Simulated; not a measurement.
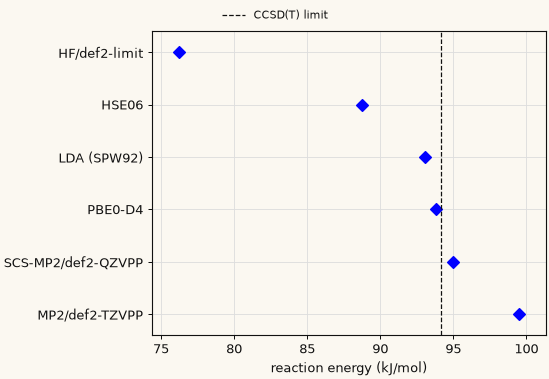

Electronic reaction energy of SiNH₄SCl (N[SiH](S)Cl) + H₂ ([H][H]) → SiNH₅S (N[SiH2]S) + HCl (Cl) (SMILES in brackets) at several levels (functionals in def2-TZVPP unless a basis is named), isolated molecules at PBE0-D4 triple-zeta geometries, minima by their frequencies, no zero-point or thermal terms. The line is frozen-core CCSD(T) at the basis limit (MP2 extrapolated from triple and quadruple zeta, plus CCSD(T) less MP2 in a smaller set). No dispersion term is added to HSE06. The distance of SCS-MP2/def2-QZVPP and MP2/def2-TZVPP to the limit includes basis error. The limit lies 5.8 kJ/mol from CCSD(T)/def2-TZVPP, so the line itself is uncertain by a part of that.

**What range do the values span, the line included?**

From 76.2 kJ/mol (HF/def2-limit) to 99.5 kJ/mol (MP2/def2-TZVPP).

**Which level comes closest to the line (CCSD(T) limit), and which misses most?**

Closest PBE0-D4 (93.8 kJ/mol), against 94.1 kJ/mol; farthest HF/def2-limit (76.2 kJ/mol).
